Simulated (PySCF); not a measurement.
# Eu(Cp)(COT): forces at shaken geometries

How stiff is Eu(Cp)(COT)? Its atoms are displaced at random by several amounts. The structure is generated, not taken from experiment.

The runs use PySCF 2.14.0; PBE0, Eu lcecp-1-SVP with ECP52, C def2-SVP, H def2-SVP; scalar-relativistic core potentials, no spin–orbit coupling.

2 further runs of the same task are left out: 1 for a known fault of the program, 1 that didn't finish. Runs told in other sessions of the task aren't counted.

## (1) Starting geometry

27 atoms, charge 0, spin multiplicity 1.

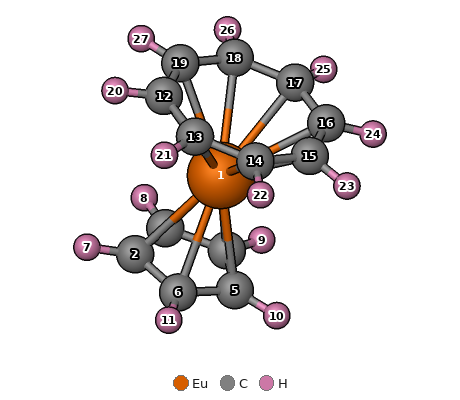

The geometry (europium orange, carbon grey, hydrogen pink); atoms are numbered from 1 in the order of the file.

As a file:

```xyz
27

Eu    0.00044    0.00000    0.04341
C     1.20554    0.00000    2.48133
C     0.37242    1.14658    2.48080
C    -0.97538    0.70860    2.48009
C    -0.97538   -0.70860    2.48009
C     0.37242   -1.14658    2.48080
H     2.29618    0.00000    2.51032
H     0.70939    2.18387    2.50960
H    -1.85776    1.34967    2.50787
H    -1.85776   -1.34967    2.50787
H     0.70939   -2.18387    2.50960
C     1.85010    0.00000   -1.78717
C     1.30827   -1.30829   -1.78712
C     0.00006   -1.85008   -1.78675
C    -1.30827   -1.30826   -1.78627
C    -1.85002    0.00000   -1.78641
C    -1.30827    1.30826   -1.78627
C     0.00006    1.85008   -1.78675
C     1.30827    1.30829   -1.78712
H     2.94098    0.00000   -1.71193
H     2.07964   -2.07962   -1.71162
H     0.00007   -2.94094   -1.71100
H    -2.07960   -2.07960   -1.71044
H    -2.94086    0.00000   -1.71028
H    -2.07960    2.07960   -1.71044
H     0.00007    2.94094   -1.71100
H     2.07964    2.07962   -1.71162
```

Formal oxidation states: Eu +3. Ligands: Cp is cyclopentadienyl, COT is cyclooctatetraene. Each metal's 6 4f electrons lie in its core potential, so multiplicities, spins and levels count the valence alone. An earlier session relaxed this geometry at PBE0, Eu lcecp-1-SVP with ECP52, C def2-SVP, H def2-SVP (singlet, point group Cs).

Its energy there is -537.630612 Eh.

## (2) Atoms moved at random, σ = 0.06 Å

Contents of run.py (the lines that set the calculation):

```python
mol = gto.M(atom='''
Eu    -0.08591    -0.00140     0.10074
C      1.22920     0.14295     2.58788
C      0.32834     1.05578     2.43856
C     -1.09645     0.65221     2.60249
C     -0.84746    -0.67283     2.42358
C      0.44240    -1.13162     2.47634
H      2.22690    -0.06281     2.56886
H      0.63243     2.17909     2.48591
H     -1.80649     1.39205     2.61229
H     -1.88041    -1.36700     2.48190
H      0.70294    -2.12767     2.38658
C      1.88859     0.08153    -1.75294
C      1.33946    -1.26703    -1.86011
C      0.10214    -1.94206    -1.73996
C     -1.30315    -1.28352    -1.71956
C     -1.73994     0.07592    -1.83705
C     -1.24210     1.32379    -1.85525
C      0.08932     1.87636    -1.72952
C      1.23029     1.26840    -1.77120
H      2.96021    -0.08123    -1.77460
H      2.06082    -1.98117    -1.69396
H     -0.06255    -3.05050    -1.75012
H     -2.11900    -2.06008    -1.73028
H     -2.96678    -0.09657    -1.76922
H     -2.14516     2.06002    -1.72418
H      0.03542     3.03515    -1.73756
H      2.02692     1.98223    -1.71006''',
    basis={'Eu': 'lcecp-1-SVP', 'C': 'def2-SVP', 'H': 'def2-SVP'},
    ecp={'Eu': 'lcecp-1-SVP'},
    charge=0, spin=0)
mf = dft.RKS(mol, xc='PBE0')
mf.grids.atom_grid = (50, 194)  # f atoms: unpruned, at least (60, 302)
mf = mf.density_fit()  # fitting sets: Eu AutoAux, C def2-universal-JKFIT, H def2-universal-JKFIT
mf.conv_tol = 1e-08; mf.max_cycle = 55
mf.kernel(dm0)  # dm0: the density of the relaxed state
```

Launch:

```
> OMP_NUM_THREADS=8 python run.py
```

Output:

```text
init E= -537.315096705601
  HOMO = -0.297244381607331  LUMO = -0.126573196699166  gap/eV = 4.64420
cycle= 1 E= -537.402098307235  delta_E= -0.087  |g|= 0.385  |ddm|= 1.93
  HOMO = -0.164724303604496  LUMO = -0.0104021749026604  gap/eV = 4.19932
cycle= 2 E= -537.324161408227  delta_E= 0.0779  |g|= 0.652  |ddm|= 1.82
  HOMO = -0.199395054999616  LUMO = -0.0311845366514696  gap/eV = 4.57724
cycle= 3 E= -537.446135990276  delta_E= -0.122  |g|= 0.086  |ddm|= 1.16
  HOMO = -0.203931336642987  LUMO = -0.0344899849833276  gap/eV = 4.61073
cycle= 4 E= -537.448002001795  delta_E= -0.00187  |g|= 0.0274  |ddm|= 0.164
  HOMO = -0.20412611862165  LUMO = -0.0343770769080862  gap/eV = 4.61911
cycle= 5 E= -537.44820299018  delta_E= -0.000201  |g|= 0.00588  |ddm|= 0.0478
  HOMO = -0.203947904805128  LUMO = -0.0344717477711782  gap/eV = 4.61168
cycle= 6 E= -537.448209943344  delta_E= -6.95e-06  |g|= 0.00305  |ddm|= 0.0118
  HOMO = -0.204105870803816  LUMO = -0.0344413990838994  gap/eV = 4.61681
cycle= 7 E= -537.448212433997  delta_E= -2.49e-06  |g|= 0.000961  |ddm|= 0.0064
  HOMO = -0.204113933734281  LUMO = -0.0344885962796866  gap/eV = 4.61574
cycle= 8 E= -537.448212693122  delta_E= -2.59e-07  |g|= 0.000376  |ddm|= 0.00262
  HOMO = -0.204096985531166  LUMO = -0.0344781862868739  gap/eV = 4.61556
cycle= 9 E= -537.448212731145  delta_E= -3.8e-08  |g|= 9.71e-05  |ddm|= 0.000661
  HOMO = -0.204098006079964  LUMO = -0.0344707799557575  gap/eV = 4.61579
cycle= 10 E= -537.448212733757  delta_E= -2.61e-09  |g|= 4.85e-05  |ddm|= 0.000253
  HOMO = -0.204095051438422  LUMO = -0.0344781034358572  gap/eV = 4.61551
Extra cycle  E= -537.448212732552  delta_E= 1.2e-09  |g|= 8.08e-05  |ddm|= 0.00022
converged SCF energy = -537.448212732552
```

Wall time 57 s (8 threads of Arm Neoverse V1, shared host).

It gives: E = -537.448213 Eh (+4.963 eV from the relaxed state), HOMO -5.55 eV, LUMO -0.94 eV, Mulliken charge on Eu1 +0.78 e, largest force component 9.609 eV/Å. 

| atom | Fx | Fy | Fz (eV/Å) |
| --- | --- | --- | --- |
| Eu1 | 0.942 | -0.038 | -1.066 |
| C2 | -0.682 | -7.881 | -0.963 |
| C3 | -3.242 | 9.609 | 1.835 |
| C4 | 6.670 | 0.422 | -1.934 |
| C5 | -7.944 | -5.297 | 1.870 |
| C6 | 0.764 | 3.686 | 0.145 |
| H7 | 3.394 | 0.868 | 0.040 |
| H8 | -0.589 | -1.651 | -0.128 |
| H9 | -2.546 | 1.237 | 0.041 |
| H10 | 2.998 | 1.116 | -0.383 |
| H11 | 0.965 | -2.222 | 0.084 |
| C12 | -1.633 | -5.178 | -0.576 |
| C13 | -1.812 | 0.658 | 1.134 |
| C14 | -3.896 | 2.555 | -0.465 |
| C15 | 2.505 | -1.843 | -0.500 |
| C16 | -4.730 | -4.938 | 0.151 |
| C17 | -1.056 | 3.922 | 1.036 |
| C18 | -7.278 | 3.654 | -0.620 |
| C19 | 6.350 | 0.637 | 0.122 |
| H20 | 0.372 | 1.145 | 0.182 |
| H21 | 2.463 | -1.823 | 0.032 |
| H22 | 0.964 | 0.875 | 0.176 |
| H23 | 0.784 | 0.859 | 0.132 |
| H24 | 3.073 | 1.337 | -0.263 |
| H25 | 2.039 | -0.821 | -0.425 |
| H26 | 0.442 | -1.977 | 0.208 |
| H27 | 0.682 | 1.091 | 0.133 |

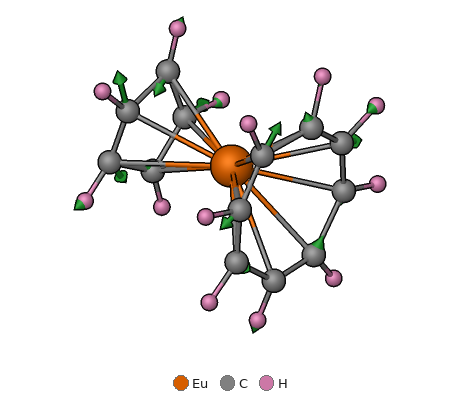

Forces as arrows, the longest for the largest force.

## (3) Atoms moved at random, σ = 0.15 Å

Contents of run.py (the lines that set the calculation):

```python
mol = gto.M(atom='''
Eu     0.03270    -0.21771     0.22188
C      1.34398    -0.13747     2.77025
C      0.34046     1.03391     2.45171
C     -0.99426     0.73740     2.49637
C     -1.16293    -0.71201     2.61102
C      0.23824    -1.19989     2.75462
H      2.27184    -0.20042     2.33395
H      0.59138     2.08273     2.29127
H     -1.65703     1.63031     2.69087
H     -1.82567    -1.42857     2.52233
H      0.56817    -2.07210     2.47065
C      2.05964    -0.12926    -2.02474
C      1.43667    -1.05057    -1.95516
C      0.04910    -1.85334    -1.76696
C     -1.32124    -1.47708    -1.94430
C     -1.74395    -0.12888    -1.81761
C     -1.27480     1.42067    -1.99711
C      0.16813     1.74836    -1.92601
C      1.34074     1.68578    -1.88498
H      2.76444     0.00261    -1.54771
H      1.93691    -2.23987    -1.62350
H     -0.03273    -2.80604    -1.52584
H     -1.82758    -2.16826    -1.81533
H     -3.21162    -0.03757    -1.56609
H     -2.22791     2.15019    -1.63036
H      0.03900     3.16797    -1.85579
H      2.09832     2.19913    -1.72386''',
    basis={'Eu': 'lcecp-1-SVP', 'C': 'def2-SVP', 'H': 'def2-SVP'},
    ecp={'Eu': 'lcecp-1-SVP'},
    charge=0, spin=0)
mf = dft.RKS(mol, xc='PBE0')
mf.grids.atom_grid = (50, 194)  # f atoms: unpruned, at least (60, 302)
mf = mf.density_fit()  # fitting sets: Eu AutoAux, C def2-universal-JKFIT, H def2-universal-JKFIT
mf.conv_tol = 1e-08; mf.max_cycle = 55
mf.kernel(dm0)  # dm0: the density of the relaxed state
```

Launch:

```
> OMP_NUM_THREADS=8 python run.py
```

Output:

```text
init E= -536.192043546258
  HOMO = -0.466236889054635  LUMO = -0.323684973132156  gap/eV = 3.87904
cycle= 1 E= -536.587246184704  delta_E= -0.395  |g|= 0.929  |ddm|= 3.59
  HOMO = -0.0669035389914825  LUMO = -0.0454380336156888  gap/eV = 0.58411
cycle= 2 E= -535.544970619805  delta_E= 1.04  |g|= 1.93  |ddm|= 4.78
  HOMO = -0.164342755084881  LUMO = -0.0300081638598585  gap/eV = 3.65543
cycle= 3 E= -536.812375737489  delta_E= -1.27  |g|= 0.396  |ddm|= 3.51
  HOMO = -0.171184883365465  LUMO = -0.0679692060085078  gap/eV = 2.80864
cycle= 4 E= -536.859894183288  delta_E= -0.0475  |g|= 0.134  |ddm|= 0.885
  HOMO = -0.174358998706133  LUMO = -0.0623364444492687  gap/eV = 3.04829
cycle= 5 E= -536.86394275263  delta_E= -0.00405  |g|= 0.0737  |ddm|= 0.302
  HOMO = -0.175101987859811  LUMO = -0.0619234117337868  gap/eV = 3.07975
cycle= 6 E= -536.86551208208  delta_E= -0.00157  |g|= 0.0186  |ddm|= 0.136
  HOMO = -0.175466629016388  LUMO = -0.0617774670496694  gap/eV = 3.09364
cycle= 7 E= -536.865601417599  delta_E= -8.93e-05  |g|= 0.00789  |ddm|= 0.0326
  HOMO = -0.175741280090397  LUMO = -0.0614799265747479  gap/eV = 3.10921
cycle= 8 E= -536.86562101466  delta_E= -1.96e-05  |g|= 0.00273  |ddm|= 0.0136
  HOMO = -0.175946855168624  LUMO = -0.061517872286462  gap/eV = 3.11377
cycle= 9 E= -536.865623460796  delta_E= -2.45e-06  |g|= 0.00123  |ddm|= 0.00678
  HOMO = -0.175956358693343  LUMO = -0.0614929984083208  gap/eV = 3.11471
cycle= 10 E= -536.865623925297  delta_E= -4.65e-07  |g|= 0.000309  |ddm|= 0.00247
  HOMO = -0.175941892061845  LUMO = -0.061484095897745  gap/eV = 3.11456
cycle= 11 E= -536.865623962006  delta_E= -3.67e-08  |g|= 0.000121  |ddm|= 0.000764
  HOMO = -0.175947747713886  LUMO = -0.061493395424689  gap/eV = 3.11446
cycle= 12 E= -536.865623967932  delta_E= -5.93e-09  |g|= 3.86e-05  |ddm|= 0.000323
  HOMO = -0.175943397615773  LUMO = -0.0614884715008248  gap/eV = 3.11448
Extra cycle  E= -536.86562396774  delta_E= 1.92e-10  |g|= 5.66e-05  |ddm|= 0.000189
converged SCF energy = -536.86562396774
```

Run time: 59 s. Hardware: 8 threads of Arm Neoverse V1, shared host.

Result: E = -536.865624 Eh (+20.816 eV from the relaxed state), HOMO -4.79 eV, LUMO -1.67 eV, Mulliken charge on Eu1 +0.88 e, largest force component 28.019 eV/Å. 

| atom | Fx | Fy | Fz (eV/Å) |
| --- | --- | --- | --- |
| Eu1 | -0.644 | 0.745 | -2.565 |
| C2 | -10.427 | 1.237 | -1.480 |
| C3 | 4.395 | -0.199 | 1.370 |
| C4 | -1.867 | -0.901 | 1.138 |
| C5 | 8.028 | 4.014 | 0.592 |
| C6 | -0.294 | 6.911 | 0.282 |
| H7 | 2.939 | -0.358 | -0.479 |
| H8 | 0.528 | 0.213 | 0.329 |
| H9 | -0.051 | -1.352 | -0.764 |
| H10 | -4.625 | -3.251 | -0.187 |
| H11 | 1.374 | -6.182 | -0.755 |
| C12 | -1.855 | 21.181 | -7.342 |
| C13 | -15.460 | -28.019 | 2.689 |
| C14 | 1.090 | 7.158 | -1.928 |
| C15 | 10.815 | 15.408 | -0.844 |
| C16 | -5.093 | 2.857 | 0.165 |
| C17 | -0.776 | -3.960 | 2.450 |
| C18 | -17.819 | 7.962 | -0.179 |
| C19 | 8.343 | -11.558 | -1.253 |
| H20 | 14.633 | 2.458 | 7.542 |
| H21 | 0.267 | 3.197 | -0.747 |
| H22 | 1.565 | -5.364 | 0.692 |
| H23 | -10.201 | -12.136 | 2.175 |
| H24 | 4.547 | -0.384 | -0.950 |
| H25 | 3.386 | -1.845 | -1.220 |
| H26 | -0.006 | -3.228 | 0.040 |
| H27 | 7.207 | 5.395 | 1.231 |

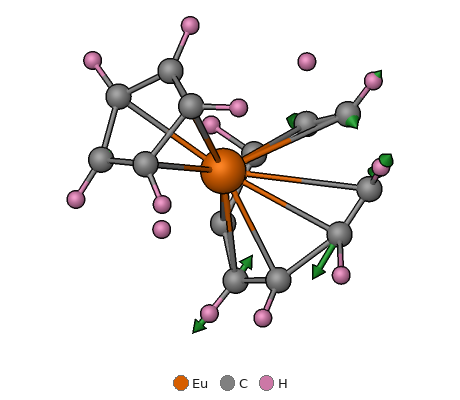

Forces as arrows, the longest for the largest force.

## (4) Atoms moved at random, σ = 0.06 Å

Contents of run.py (the lines that set the calculation):

```python
mol = gto.M(atom='''
Eu    -0.08258    -0.05128     0.03426
C      1.21414    -0.11560     2.54074
C      0.33954     1.19049     2.59982
C     -0.99482     0.80894     2.48597
C     -0.89878    -0.77814     2.46804
C      0.25952    -1.27492     2.50462
H      2.32616    -0.01372     2.44241
H      0.65682     2.18965     2.56053
H     -1.87055     1.29468     2.54886
H     -1.77274    -1.35621     2.53866
H      0.66998    -2.24482     2.52807
C      1.72091    -0.09078    -1.77209
C      1.29999    -1.23309    -1.74694
C     -0.00301    -1.83003    -1.88732
C     -1.30227    -1.40386    -1.77875
C     -1.80781    -0.04574    -1.81957
C     -1.26879     1.33596    -1.87464
C     -0.00394     1.87395    -1.75185
C      1.27843     1.28434    -1.87007
H      2.91023    -0.00439    -1.74280
H      2.10054    -2.06077    -1.67913
H     -0.00158    -2.75909    -1.78334
H     -2.03000    -2.13179    -1.67624
H     -2.97165    -0.06063    -1.65089
H     -1.99512     2.24246    -1.76670
H      0.15944     3.04178    -1.70334
H      2.06794     2.19257    -1.73878''',
    basis={'Eu': 'lcecp-1-SVP', 'C': 'def2-SVP', 'H': 'def2-SVP'},
    ecp={'Eu': 'lcecp-1-SVP'},
    charge=0, spin=0)
mf = dft.RKS(mol, xc='PBE0')
mf.grids.atom_grid = (50, 194)  # f atoms: unpruned, at least (60, 302)
mf = mf.density_fit()  # fitting sets: Eu AutoAux, C def2-universal-JKFIT, H def2-universal-JKFIT
mf.conv_tol = 1e-08; mf.max_cycle = 55
mf.kernel(dm0)  # dm0: the density of the relaxed state
```

Launch:

```
> OMP_NUM_THREADS=8 python run.py
```

Output:

```text
init E= -537.401961672521
  HOMO = -0.252944999292005  LUMO = -0.0758962130408865  gap/eV = 4.81774
cycle= 1 E= -537.386410036132  delta_E= 0.0156  |g|= 0.382  |ddm|=  1.6
  HOMO = -0.180557449179622  LUMO = -0.0336133666174696  gap/eV = 3.99855
cycle= 2 E= -537.297914622632  delta_E= 0.0885  |g|= 0.67  |ddm|= 1.95
  HOMO = -0.198000471544548  LUMO = -0.0270627135937431  gap/eV = 4.65145
cycle= 3 E= -537.430325946563  delta_E= -0.132  |g|= 0.0772  |ddm|= 1.26
  HOMO = -0.202577455846074  LUMO = -0.0314050696585841  gap/eV = 4.65784
cycle= 4 E= -537.431673768703  delta_E= -0.00135  |g|= 0.0281  |ddm|= 0.141
  HOMO = -0.202789390217369  LUMO = -0.0309625304978383  gap/eV = 4.67565
cycle= 5 E= -537.431880629335  delta_E= -0.000207  |g|= 0.00754  |ddm|= 0.0498
  HOMO = -0.202657143272365  LUMO = -0.0307413759827355  gap/eV = 4.67807
cycle= 6 E= -537.431893678889  delta_E= -1.3e-05  |g|= 0.00395  |ddm|= 0.0165
  HOMO = -0.202761136198887  LUMO = -0.0308726675018907  gap/eV = 4.67732
cycle= 7 E= -537.431898079306  delta_E= -4.4e-06  |g|= 0.000614  |ddm|= 0.00591
  HOMO = -0.202776343166301  LUMO = -0.0308848060538445  gap/eV = 4.67741
cycle= 8 E= -537.431898173155  delta_E= -9.38e-08  |g|= 0.000297  |ddm|= 0.00125
  HOMO = -0.202765592225413  LUMO = -0.030875887391149  gap/eV = 4.67736
cycle= 9 E= -537.431898199006  delta_E= -2.59e-08  |g|= 8.67e-05  |ddm|= 0.000554
  HOMO = -0.202761863792766  LUMO = -0.0308730415938765  gap/eV = 4.67733
cycle= 10 E= -537.431898201087  delta_E= -2.08e-09  |g|= 3.82e-05  |ddm|= 0.000189
  HOMO = -0.202765085139903  LUMO = -0.0308768851878725  gap/eV = 4.67732
Extra cycle  E= -537.43189820017  delta_E= 9.17e-10  |g|= 6.86e-05  |ddm|= 0.00016
converged SCF energy = -537.43189820017
```

Wall time 56 s (8 threads of Arm Neoverse V1, shared host).

Read off: E = -537.431898 Eh (+5.407 eV from the relaxed state), HOMO -5.52 eV, LUMO -0.84 eV, Mulliken charge on Eu1 +0.76 e, largest force component 14.295 eV/Å. 

| atom | Fx | Fy | Fz (eV/Å) |
| --- | --- | --- | --- |
| Eu1 | 0.452 | 0.677 | 0.502 |
| C2 | -1.916 | 2.810 | -0.470 |
| C3 | 1.092 | -4.969 | -0.932 |
| C4 | 4.426 | -6.557 | 0.006 |
| C5 | -8.527 | 5.985 | 0.005 |
| C6 | 9.664 | 1.904 | 0.225 |
| H7 | -0.906 | -0.612 | 0.332 |
| H8 | 0.973 | 1.557 | 0.162 |
| H9 | -3.389 | 2.117 | 0.227 |
| H10 | -1.654 | -0.843 | -0.015 |
| H11 | -0.008 | -1.586 | 0.001 |
| C12 | 8.596 | 14.295 | -0.743 |
| C13 | -4.080 | -13.952 | -0.650 |
| C14 | 1.158 | 7.043 | 0.463 |
| C15 | 0.451 | 4.798 | -1.075 |
| C16 | -2.433 | 0.928 | 0.495 |
| C17 | -2.837 | -0.130 | 1.020 |
| C18 | 2.060 | 1.930 | -1.022 |
| C19 | 1.262 | 1.465 | 1.572 |
| H20 | -2.349 | -0.295 | 0.142 |
| H21 | -1.268 | 1.127 | -0.047 |
| H22 | 0.640 | -9.014 | 0.769 |
| H23 | -1.698 | -1.663 | 0.146 |
| H24 | 2.172 | 0.307 | -0.481 |
| H25 | 0.461 | -2.193 | -0.232 |
| H26 | -1.087 | -2.282 | -0.008 |
| H27 | -1.255 | -2.847 | -0.392 |

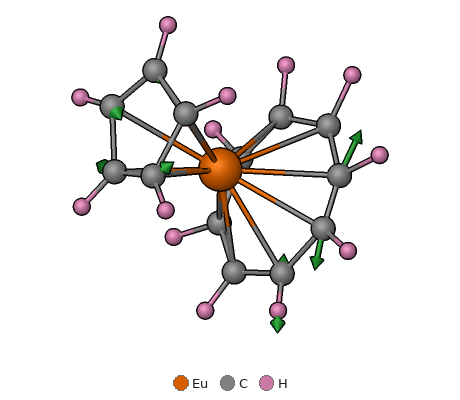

Forces as arrows, the longest for the largest force.

## (5) The displacements side by side

| σ (Å) | energy rise (eV) | harmonic estimate −½ F·u (eV) | largest force component (eV/Å) |
| --- | --- | --- | --- |
| 0.06 | 4.963 | 4.772 | 9.61 |
| 0.15 | 20.816 | 17.773 | 28.02 |
| 0.06 | 5.407 | 5.640 | 14.30 |

Every displacement raises the energy. For a harmonic well the rise equals −½ F·u; the two differ by at most 15 % here (a move with σ = 0.15 Å), from anharmonicity, the grid and the small forces left at the relaxed point. The largest moves cost over 1 eV, far outside the harmonic range, so agreement there can come from errors that cancel between squeezed and stretched bonds. These are double-zeta-type bases without diffuse functions. Spin–orbit coupling is left out. The core potential fixes the 4f count, so no charge can pass from the ligands into that shell.
